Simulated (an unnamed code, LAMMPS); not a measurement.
# Hybrid functionals on Al2O3 with crystalline order left by the classical run (155 atoms), part 4 of 4

Aim: see how levels and forces of Al2O3 with crystalline order left by the classical run (155 atoms) change from semilocal to hybrid functionals, and at what cost.

unnamed code; Kohn-Sham DFT, PBE, PAW (set soft_2), plane waves.

The cell: 62 Al and 93 O. The quench rate of 20 K/ps is many orders above laboratory rates. The network of bonds at the start is that of the classical potential that made the cell. Sampling is at Γ alone, for a cell whose shortest periodic width is 11 Å.

So far. Step 9 (A run with a doubtful setting): The fault in the input: levels asked of a truncated density matrix (support_functions.accuracy = "low" and support_functions.density_matrix.truncated = {}). The fix is to ask for no levels or populations, or keep the full density matrix. Step 10 (Changed: basis.ecutwfc = "58.8 Ry" and …): Forces differ from the reference by 0.82 meV/Å r.m.s., 0.19 % of their size; the energy by -4.0 meV/atom.

**13. Distances and neighbours**

Bonds and neighbours are counted at the geometry of the runs.

Density 3.60 g/cm³, 9.409 Å³ an atom.

g(r), total and by pair (bins of 0.2 Å):

| r (Å) | total | O-O | O-Al | Al-Al |
| --- | --- | --- | --- | --- |
| 1.70 | 1.40 | 0.00 | 2.91 | 0.00 |
| 1.90 | 2.33 | 0.00 | 4.86 | 0.00 |
| 2.10 | 0.46 | 0.00 | 0.96 | 0.00 |
| 2.30 | 0.16 | 0.02 | 0.31 | 0.00 |
| 2.50 | 0.56 | 1.24 | 0.24 | 0.00 |
| 2.70 | 1.67 | 3.75 | 0.27 | 1.18 |
| 2.90 | 1.46 | 2.90 | 0.24 | 1.85 |
| 3.10 | 1.14 | 1.13 | 0.50 | 3.04 |
| 3.30 | 1.12 | 0.45 | 1.15 | 2.55 |
| 3.50 | 0.98 | 0.41 | 1.42 | 0.94 |
| 3.70 | 0.94 | 0.56 | 1.34 | 0.62 |
| 3.90 | 0.73 | 0.45 | 0.99 | 0.57 |
| 4.10 | 0.67 | 0.36 | 0.95 | 0.53 |
| 4.30 | 1.08 | 0.66 | 1.57 | 0.54 |
| 4.50 | 1.07 | 0.89 | 1.37 | 0.55 |
| 4.70 | 1.09 | 1.41 | 1.01 | 0.63 |
| 4.90 | 1.06 | 1.70 | 0.66 | 0.81 |
| 5.10 | 1.14 | 1.62 | 0.71 | 1.35 |
| 5.30 | 0.97 | 1.25 | 0.63 | 1.35 |
| 5.50 | 1.01 | 1.09 | 0.78 | 1.53 |

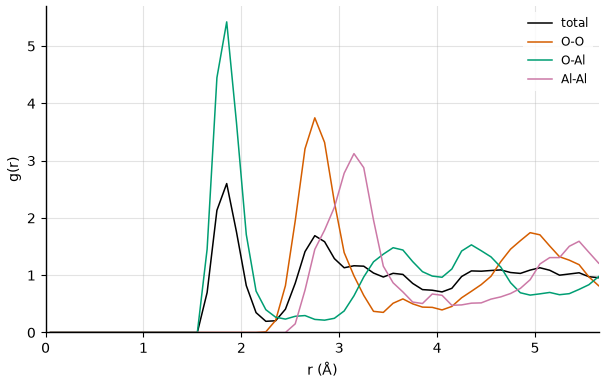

Pair distribution functions, lightly smoothed.

Bonds by pair of elements; cutoffs follow the first minimum of g(r), held within bounds set by covalent radii, and pairs that aren't listed don't count as bonded:

| pair A-B | cutoff (Å) | bonds | mean length (Å) | spread (Å) | shortest (Å) | B about A | A about B |
| --- | --- | --- | --- | --- | --- | --- | --- |
| O-Al | 2.43 | 321 | 1.90 | 0.151 | 1.7 | 3.45 | 5.18 |

How many atoms have how many bonded neighbours:

| element | mean | 3 | 4 | 5 | 6 |
| --- | --- | --- | --- | --- | --- |
| Al | 5.18 | 0 | 14 | 23 | 25 |
| O | 3.45 | 52 | 40 | 1 | 0 |

Oxygen atoms by the number of network formers (Si, P, Ge, B, Al, As, Ga) bound to them:

| network formers bound to O | O atoms | per cent |
| --- | --- | --- |
| 0 | 0 | 0 |
| 1 | 0 | 0 |
| 2 | 0 | 0 |
| 3 | 52 | 55.9 |
| 4 | 40 | 43 |
| 5 | 1 | 1.1 |

Network units: each former by its oxygen neighbours and how many of them bridge to another former:

| former | O neighbours | bridging O | atoms |
| --- | --- | --- | --- |
| Al | 4 | 4 | 14 |
| Al | 5 | 5 | 23 |
| Al | 6 | 6 | 25 |

Rings of the network by King's shortest-path rule, up to 12 atoms, one path for each pair of neighbours; H, halogens, alkali and alkaline-earth atoms are left out, and the last column divides by all other atoms, bonded or not:

| ring size (atoms) | rings | per network atom |
| --- | --- | --- |
| 4 | 83 | 0.535 |
| 6 | 228 | 1.47 |
| 8 | 133 | 0.858 |
| 10 | 2 | 0.013 |

First main peaks of g(r), for some of the pairs, lie near 2.7 Å (O-O), 1.8 Å (O-Al) and 3.2 Å (Al-Al). With the cutoffs above, 40 % of Al atoms have 6 and 56 % of O atoms have 3 bonded neighbours. 0 % of the oxygens bridge two formers (Al) and 0 % are non-bridging; 56 % join three; 43 % join four; 1 % join five. The commonest Al unit has 6 oxygens, 6 of them shared with other formers (25 of 62 atoms). Rings of 6 atoms are the most common (51 % of those counted); sizes run from 4 to 10.

Local excerpt of 16 atoms (numbers count through the whole input) about Al54, which has 4 bonded neighbours where the commonest count for Al is 6; x, y, z are measured from there.

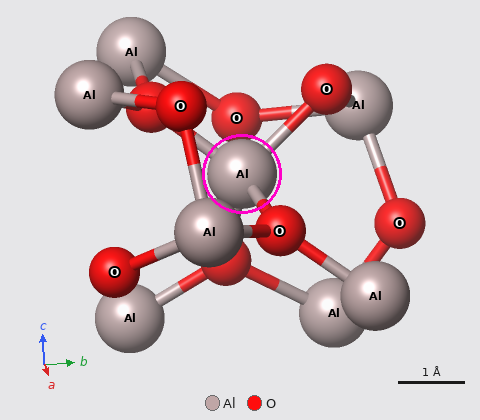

The atoms of the table, within 3.2 Å (arrows a, b, c point along x, y, z); some may hide others; the central atom is ringed.

| atom | x | y | z | distance (Å) | bonds | Löwdin charge (e) | Fx | Fy | Fz (eV/Å) |
| --- | --- | --- | --- | --- | --- | --- | --- | --- | --- |
| Al54 | 0.00 | 0.00 | 0.00 | 0.00 | 4 | 1.35 | 0.09 | 0.14 | 0.04 |
| O153 | -0.70 | -0.23 | -1.56 | 1.73 | 3 | -0.84 | -0.27 | 0.65 | -0.84 |
| O133 | -0.33 | -1.33 | 1.06 | 1.73 | 3 | -0.84 | -0.87 | -0.42 | 0.28 |
| O150 | 1.68 | 0.39 | -0.45 | 1.79 | 3 | -0.84 | 0.41 | -0.16 | 0.16 |
| O98 | -0.31 | 1.38 | 1.17 | 1.84 | 4 | -0.79 | 0.04 | 0.20 | 0.54 |
| O111 | -2.49 | 0.20 | 0.17 | 2.50 | 3 | -0.80 | 0.35 | -0.04 | 0.57 |
| Al43 | -1.91 | 2.01 | 0.42 | 2.81 | 5 | 1.31 | 0.32 | -0.46 | 0.28 |
| O141 | -0.77 | 2.48 | -1.17 | 2.85 | 3 | -0.82 | -0.23 | 0.27 | 0.88 |
| Al16 | -2.36 | -1.40 | 1.37 | 3.07 | 6 | 1.30 | -0.22 | 0.01 | -0.34 |
| Al39 | 0.92 | -2.40 | 1.68 | 3.07 | 5 | 1.34 | 0.50 | 0.42 | 0.21 |
| Al25 | 2.04 | 1.78 | -1.48 | 3.09 | 4 | 1.39 | -0.46 | -0.19 | 0.13 |
| O115 | 2.26 | -1.13 | 1.79 | 3.10 | 4 | -0.79 | 0.44 | -0.31 | -0.19 |
| Al50 | 3.00 | -0.84 | -0.02 | 3.11 | 6 | 1.28 | 0.14 | -0.65 | -0.15 |
| Al58 | -0.98 | 1.44 | -2.59 | 3.12 | 6 | 1.27 | 0.14 | -0.08 | -0.37 |
| O138 | 2.04 | -2.22 | -0.84 | 3.13 | 3 | -0.84 | -0.02 | 0.30 | 0.05 |
| Al51 | -0.97 | -1.71 | -2.47 | 3.16 | 5 | 1.34 | 0.19 | 0.00 | -0.47 |

The column of bonds counts only the pairs O-Al within 2.43 Å; other neighbours, such as metal atoms beside each other in a compound, aren't counted, and periodic images can show an atom twice.

**14. Summary of results**

| Quantity | Value |
| --- | --- |
| free energy per atom | -556.8282 eV/atom |
| pressure | 5.555 GPa |
| r.m.s. force component | 0.4363 eV/Å |
| gap (highest filled to lowest empty level) | 4.098 eV |
| wall time of the 7 DFT runs | 21 min |

In order of size, the gap is 4.00 eV (PBEsol), 4.02 eV (LDA), 4.10 eV (PBE), 4.88 eV (r2SCAN), 5.91 eV (HSE06) and 6.67 eV (PBE0). Among the changes of functional, dispersion, potentials or spin set against this reference, functional LDA moves the forces most, by 81 meV/Å r.m.s. (19 %). The gap changes by +1.81 eV with HSE06.

Filled and empty levels are parted by 4.10 eV (at Γ alone); a semilocal functional tends to put such gaps too low. In a disordered cell it changes from sample to sample, and tail or defect levels can set it. With the cutoffs above, 40 % of Al atoms have 6 and 56 % of O atoms have 3 bonded neighbours. 0 % of the oxygens bridge two formers (Al) and 0 % are non-bridging; 56 % join three; 43 % join four; 1 % join five.

Caveats: The geometry was minimised with a classical potential after classical dynamics and isn't relaxed at this level: its force components are 0.44 eV/Å r.m.s. The stress is far from hydrostatic: its diagonal is 4.3, 2.4, 10.0 GPa, compression counted positive. The pressure of 5.6 GPa belongs to a cell and atoms that aren't relaxed at this level.

Against the measurements quoted at the start:

| quantity | measured | this cell | difference | method of the measurement |
| --- | --- | --- | --- | --- |
| number of O about Al | 4.73 | 5.18 | +9.5 % | 27Al MAS NMR |

The cell differs from the measured neighbour counts by up to 9.5 %. The network comes from the model that made the cell; DFT did not move the atoms, so distances and counts test that model. Our coordination numbers hang on a cutoff, and experiments count neighbours in their own ways.

Measured cost of this study's runs, whether or not they are used above (Al2O3, 155 atoms), on shared hosts:

| program | run | level | k-mesh | cutoff | hardware | wall time |
| --- | --- | --- | --- | --- | --- | --- |
| unnamed code | SCF and DOS | PBE | 1×1×1 | 420 eV | 4 threads of Intel Xeon Platinum 8375C at 2.90GHz (Ice Lake) | 20 s |
| unnamed code | SCF and DOS | HSE06 | 1×1×1 | 420 eV | 4 threads of Intel Xeon Platinum 8375C at 2.90GHz (Ice Lake) | 8.2 min |
| unnamed code | SCF and DOS | r2SCAN | 1×1×1 | 500 eV | 4 threads of Intel Xeon Platinum 8375C at 2.90GHz (Ice Lake) | 67 s |
| unnamed code | SCF and DOS | LDA | 1×1×1 | 420 eV | 4 threads of Intel Xeon Platinum 8375C at 2.90GHz (Ice Lake) | 20 s |
| unnamed code | SCF and DOS | PBE0 | 1×1×1 | 420 eV | 4 threads of Intel Xeon Platinum 8375C at 2.90GHz (Ice Lake) | 9.6 min |
| unnamed code | SCF and DOS | PBEsol | 1×1×1 | 420 eV | 4 threads of Intel Xeon Platinum 8375C at 2.90GHz (Ice Lake) | 34 s |
| unnamed code | SCF and DOS (altered settings) | PBE | 1×1×1 | 800 eV | 4 threads of Intel Xeon Platinum 8375C at 2.90GHz (Ice Lake) | 70 s |

[Hosts, paths, dates, database ids (printed as entryN), source tags and the programs' standing remarks are cut or masked in the printed files.]
